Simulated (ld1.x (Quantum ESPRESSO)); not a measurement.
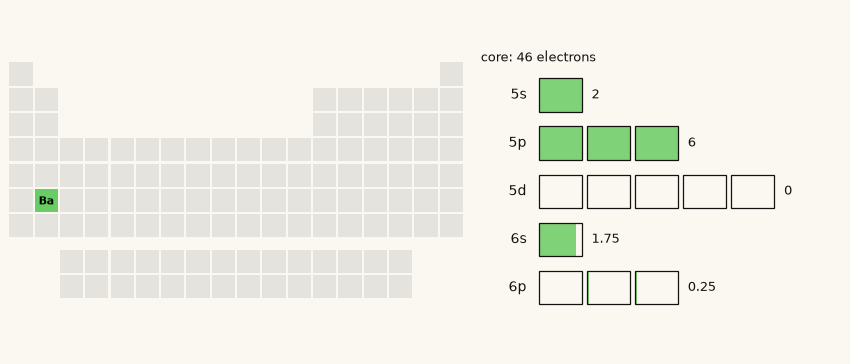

**Figure 1.** Left, the place of barium in the periodic table; right, the valence shells of the reference configuration: a box for each of the 2l + 1 orbitals, shaded by the share of the shell that is filled, with the electron count at the right. The shells are those of the unaltered input.

**Run report: Ba, pseudopotential generation**

System: barium (Ba, Z = 56), core [Kr] 4d10, reference valence 5s2 5p6 5d0 6s1.75 6p0.25, valence charge 10. (This line and the method describe the unaltered input from which the odd one was made.)
Method: PAW potential, PBE, scalar-relativistic, made with ld1.x (Quantum ESPRESSO) 7.5.

### Input
```
 &input
   title='Ba', zed=56., rel=1, dft='PBE', iswitch=3, latt=1,
   config='[Xe] 5d0 6s1.75 6p0.25',
   nld=3, rlderiv=5.15, eminld=-4.0, emaxld=5.0, deld=0.02
 /
 &inputp
   pseudotype=3, lpaw=.true., tm=.true., lloc=-2, rcloc=1.90,
   nlcc=.true., new_core_ps=.true.,
   which_augfun='BESSEL', rmatch_augfun=1.90,
   file_pseudopw='Ba.UPF', file_wfcaegen='ae.wfc', file_wfcncgen='nc.wfc', file_beta='beta', file_chi='chi', file_wfcusgen='us.wfc'
 /
6
5S  1  0   2.00   0.00  2.10  2.40  0.0
6S  2  0   1.75   0.00  2.10  2.40  0.0
5P  2  1   6.00   0.00  2.60  3.25  0.0
6P  3  1   0.25   0.00  2.60  3.25  0.0
5D  3  2   0.00   0.00  3.60  4.75  0.0
5D  3  2   0.00   0.25  3.60  4.75  0.0
 &test
   configts(1)='5s2 5p6 5d0 6s1.75 6p0.25'
 /
```

Hardware: 1 CPU thread, shared host.

Launched with:
```bash
ld1.x < Ba.in > Ba.out
```

### Log
```
     Program LD1 v.7.5

 %%%%%%%%%%%%%%%%%%%%%%%%%%%%%%%%%%%%%%%%%%%%%%%%%%%%%%%%%%%%%%%%%%%%%%%%%%%%%%
     Error in routine ld1_readin (1):
     Latter correction not implemented in PAW
 %%%%%%%%%%%%%%%%%%%%%%%%%%%%%%%%%%%%%%%%%%%%%%%%%%%%%%%%%%%%%%%%%%%%%%%%%%%%%%

     stopping ...
```

### What the run reported

| quantity | value |
| --- | --- |
| outcome | refused by the program |

### What went wrong

This input holds a deliberate fault: Latter correction switched on. The generator stopped with the message “ld1_readin: Latter correction not implemented in PAW”.

The run behind this lasted 0.02 s of wall time on one thread (processor not recorded).
